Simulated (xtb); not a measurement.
# doublet [Ge2Si2H10]+ at 3 levels

Aim: a comparison of 3 runs (GFN2-xTB, GFN0-xTB, GFN1-xTB) of doublet [Ge2Si2H10]+. 

The calculation is run with xtb 6.7.1.

8 further runs of the same task are left out: 8 set aside as unsound or not needed.

**1. The structure to begin with**

The species is [Ge2Si2H10]+ (14 atoms), meant as a doublet with charge +1. As SMILES of the parent species, `[SiH3][SiH2][GeH2][GeH3]`. The shape comes from GFN2-xTB, which is rough for such elements, and wasn't checked as a minimum. This is one conformer, not always the lowest. That shape belongs to the parent species and isn't relaxed for this state.

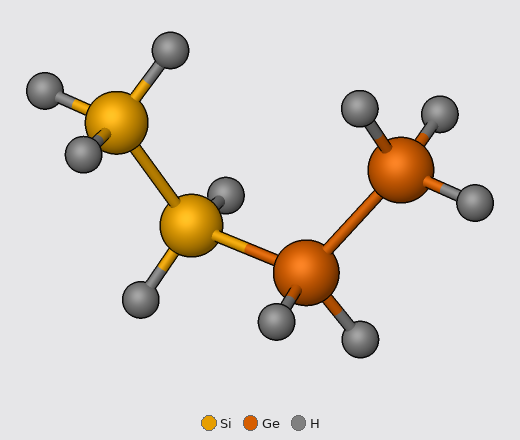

The structure, seen from a chosen angle (silicon amber, germanium orange, hydrogen grey).

**2. Energy and forces at GFN2-xTB (run 1)**

File .CHRG:

```
1
```

File .UHF:

```
1
```

File mol.coord:

```
$coord
     -2.656028965423      3.736423185394     -0.914910903238  si
     -0.556562138225      1.981075485490      2.505946916605  si
      2.452958996070     -1.005542168175      1.123593359180  ge
      1.079033617161     -4.267455123675     -1.656647304414  ge
     -3.954006251383      1.784751838403     -2.394547561558  h
     -4.560948488091      5.592153137038     -0.155335487444  h
     -0.900397806600      5.018677949997     -2.633125484792  h
     -2.260887232764      0.665504849309      4.261956020652  h
      0.781552930623      3.844080882714      4.070224408048  h
      3.911903153327     -2.300212433417      3.225743597475  h
      4.623762984473      0.267963164472     -0.251730417061  h
     -1.065389794542     -5.831808204163     -0.641750991923  h
      0.074927640841     -3.297175244986     -4.132056246845  h
      3.030100251792     -6.188418421141     -2.407359904683  h
$end
```

Run with:

```bash
xtb mol.coord --grad --gfn 2 --json -P 1 > run.log 2> xtb.err
```

Output:

```text
* xtb version 6.7.1
[...]
          :  # basis functions                  50          :
[...]
          :  # electrons                        25          :
[...]
          :  Hamiltonian                  GFN2-xTB          :
[...]
          :  net charge                          1          :
          :  unpaired electrons                  1          :
[...]
   *** convergence criteria satisfied after 18 iterations ***
[...]
         ::                     SUMMARY                     ::
         :::::::::::::::::::::::::::::::::::::::::::::::::::::
         :: total energy             -11.939755282950 Eh    ::
         :: gradient norm              0.053704906507 Eh/a0 ::
         :: HOMO-LUMO gap              3.737906384924 eV    ::
         ::.................................................::
         :: SCC energy               -12.028954581604 Eh    ::
         :: -> isotropic ES            0.096709977188 Eh    ::
         :: -> anisotropic ES         -0.004468420744 Eh    ::
         :: -> anisotropic XC          0.002776863287 Eh    ::
         :: -> dispersion             -0.008923632366 Eh    ::
         :: repulsion energy           0.089199298655 Eh    ::
         :: add. restraining           0.000000000000 Eh    ::
         :: total charge               1.000000000007 e     ::
         :::::::::::::::::::::::::::::::::::::::::::::::::::::
[...]
        13        1.0003           -0.5426061             -14.7651 (HOMO)
        14                         -0.4052406             -11.0272 (LUMO)
[...]
     #   Z          covCN         q      C6AA      α(0)
     1  14 si       3.694     0.432    98.903    19.049
     2  14 si       3.703     0.455    98.274    18.985
     3  32 ge       3.751     0.101   169.723    23.385
     4  32 ge       3.765     0.097   169.799    23.389
     5   1 h        0.917    -0.030     3.647     2.987
     6   1 h        0.918    -0.030     3.635     2.982
     7   1 h        0.917    -0.030     3.629     2.979
     8   1 h        0.916    -0.035     3.752     3.030
     9   1 h        0.917    -0.033     3.692     3.005
    10   1 h        0.934     0.008     2.919     2.671
    11   1 h        0.934    -0.016     3.347     2.861
    12   1 h        0.937     0.012     2.854     2.641
    13   1 h        0.937     0.011     2.864     2.646
    14   1 h        0.937     0.058     2.223     2.331
[...]
molecular dipole:
                 x           y           z       tot (Debye)
 q only:       -0.587       0.991       0.407
   full:       -0.259       0.963       0.748       3.169
molecular quadrupole (traceless):
[...]
          | TOTAL ENERGY              -11.939755282950 Eh   |
          | GRADIENT NORM               0.053704906507 Eh/α |
          | HOMO-LUMO GAP               3.737906384924 eV   |
           -------------------------------------------------
[...]
```

Standard error:

```text
normal termination of xtb
```

Wall time 0.038 s (1 thread of Intel Xeon 6975P-C (Granite Rapids), shared host).

**3. Energy and gradient at GFN0-xTB (run 2)**

.CHRG is that of step 2.

.UHF is that of step 2.

File coord:

```
$coord
     -2.656028965423      3.736423185394     -0.914910903238  si
     -0.556562138225      1.981075485490      2.505946916605  si
      2.452958996070     -1.005542168175      1.123593359180  ge
      1.079033617161     -4.267455123675     -1.656647304414  ge
     -3.954006251383      1.784751838403     -2.394547561558  h
     -4.560948488091      5.592153137038     -0.155335487444  h
     -0.900397806600      5.018677949997     -2.633125484792  h
     -2.260887232764      0.665504849309      4.261956020652  h
      0.781552930623      3.844080882714      4.070224408048  h
      3.911903153327     -2.300212433417      3.225743597475  h
      4.623762984473      0.267963164472     -0.251730417061  h
     -1.065389794542     -5.831808204163     -0.641750991923  h
      0.074927640841     -3.297175244986     -4.132056246845  h
      3.030100251792     -6.188418421141     -2.407359904683  h
$end
```

Run with:

```bash
xtb coord --gfn 0 --json --grad --parallel 1 > run.log
```

Output, cut to the lines that bear on the results:

```text
* xtb version 6.7.1
[...]
          :  # basis functions                  60          :
[...]
          :  # electrons                        25          :
[...]
 Zeroth order Hamiltonian       ...        0 min,  0.000 sec (  9.386%)
[...]
         ::                     SUMMARY                     ::
         :::::::::::::::::::::::::::::::::::::::::::::::::::::
         :: total energy             -11.739507487320 Eh    ::
         :: gradient norm              0.041136630016 Eh/a0 ::
         :: HOMO-LUMO gap              3.273037186739 eV    ::
         ::.................................................::
         :: H0 energy                -13.014711270682 Eh    ::
         :: repulsion energy           0.122008325015 Eh    ::
         :: electrostat energy         1.156615587134 Eh    ::
         :: -> Gsolv                   0.000000000000 Eh    ::
         ::    -> Gsasa                0.000000000000 Eh    ::
         ::    -> Gshift               0.000000000000 Eh    ::
         :: dispersion energy         -0.003420128785 Eh    ::
         :: short-range corr.          0.000000000000 Eh    ::
         :: add. restraining           0.000000000000 Eh    ::
         :: total charge               1.000000000000 e     ::
         :::::::::::::::::::::::::::::::::::::::::::::::::::::
[...]
        13        1.0000           -0.3764495             -10.2437 (HOMO)
        14                         -0.2561676              -6.9707 (LUMO)
[...]
          | TOTAL ENERGY              -11.739507487320 Eh   |
          | GRADIENT NORM               0.041136630016 Eh/α |
          | HOMO-LUMO GAP               3.273037186739 eV   |
           -------------------------------------------------
[...]
```

Standard error:

```text
normal termination of xtb
```

Run time: 0.034 s. Hardware: 1 thread of Intel Xeon 6975P-C (Granite Rapids), shared host.

**4. Energy and gradient at GFN1-xTB (run 3)**

File coord:

```
$coord angs
    -1.4055100     1.9772300    -0.4841500  Si
    -0.2945200     1.0483400     1.3260900  Si
     1.2980500    -0.5321100     0.5945800  Ge
     0.5710000    -2.2582400    -0.8766600  Ge
    -2.0923700     0.9444500    -1.2671400  H
    -2.4135500     2.9592400    -0.0822000  H
    -0.4764700     2.6557700    -1.3933900  H
    -1.1964100     0.3521700     2.2553300  H
     0.4135800     2.0342000     2.1538700  H
     2.0700900    -1.2172200     1.7069900  H
     2.4467900     0.1418000    -0.1332100  H
    -0.5637800    -3.0860600    -0.3396000  H
     0.0396500    -1.7447900    -2.1865900  H
     1.6034600    -3.2747700    -1.2739200  H
$end
```

Run with:

```bash
xtb coord --grad -c 1 -u 1 --json --gfn 1 | tee coord.out
```

Output:

```text
* xtb version 6.7.1
[...]
          :  # basis functions                  60          :
[...]
          :  # electrons                        25          :
[...]
          :  Hamiltonian                  GFN1-xTB          :
[...]
          :  net charge                          1          :
          :  unpaired electrons                  1          :
[...]
   *** convergence criteria satisfied after 13 iterations ***
[...]
         ::                     SUMMARY                     ::
         :::::::::::::::::::::::::::::::::::::::::::::::::::::
         :: total energy             -11.932206251855 Eh    ::
         :: gradient norm              0.030423838962 Eh/a0 ::
         :: HOMO-LUMO gap              3.229203461384 eV    ::
         ::.................................................::
         :: SCC energy               -12.028140681645 Eh    ::
         :: -> electrostatic           0.116672832354 Eh    ::
         :: repulsion energy           0.101741088104 Eh    ::
         :: dispersion energy         -0.005806658314 Eh    ::
         :: halogen bond corr.         0.000000000000 Eh    ::
         :: add. restraining           0.000000000000 Eh    ::
         :: total charge               1.000000000000 e     ::
         :::::::::::::::::::::::::::::::::::::::::::::::::::::
[...]
        13        1.0001           -0.5649153             -15.3721 (HOMO)
        14                         -0.4462442             -12.1429 (LUMO)
[...]
     #   Z sym  total        # sym  WBO       # sym  WBO       # sym  WBO
 ---------------------------------------------------------------------------
     1  14 Si   3.792 --     2 Si   0.889     6 H    0.874     7 H    0.870
                             5 H    0.864     3 Ge   0.121
     2  14 Si   3.745 --     1 Si   0.889     9 H    0.852     8 H    0.847
                             3 Ge   0.777     4 Ge   0.111
     3  32 Ge   3.875 --     4 Ge   0.868    11 H    0.824    10 H    0.818
                             2 Si   0.777     1 Si   0.121
     4  32 Ge   3.799 --     3 Ge   0.868    13 H    0.842    12 H    0.840
                            14 H    0.835     2 Si   0.111    10 H    0.109
                            11 H    0.102
     5   1 H    0.991 --     1 Si   0.864
     6   1 H    0.979 --     1 Si   0.874
     7   1 H    0.990 --     1 Si   0.870
     8   1 H    0.992 --     2 Si   0.847
[...]
          | TOTAL ENERGY              -11.932206251855 Eh   |
          | GRADIENT NORM               0.030423838962 Eh/α |
          | HOMO-LUMO GAP               3.229203461384 eV   |
           -------------------------------------------------
[...]
```

Standard error:

```text
normal termination of xtb
```

Wall time 0.042 s (1 thread of Intel Xeon 6975P-C (Granite Rapids), shared host).

**5. Overview of the runs**

```csv
run,level,energy (Eh),HOMO energy (eV),LUMO energy (eV),dispersion energy (kJ/mol),wall time
1,GFN2-xTB,-11.939755,-14.77,-11.03,-23.43,0.038 s
2,GFN0-xTB,-11.739507,-10.24,-6.97,-8.98,0.034 s
3,GFN1-xTB,-11.932206,-15.37,-12.14,-15.25,0.042 s
```

**6. Summary of results**

| quantity | value |
| --- | --- |
| run 3: total energy | -11.93221 Eh |
| run 3: HOMO energy (partly filled) | -15.37 eV |
| run 3: LUMO energy | -12.14 eV |
| run 3: dispersion energy | -15.25 kJ/mol |
| run 3: largest force on an atom | 0.977 eV/Å |

Force-field and semi-empirical energies have zeros of their own, so their totals don't compare. All runs together took 0.11 s, the longest 0.042 s.
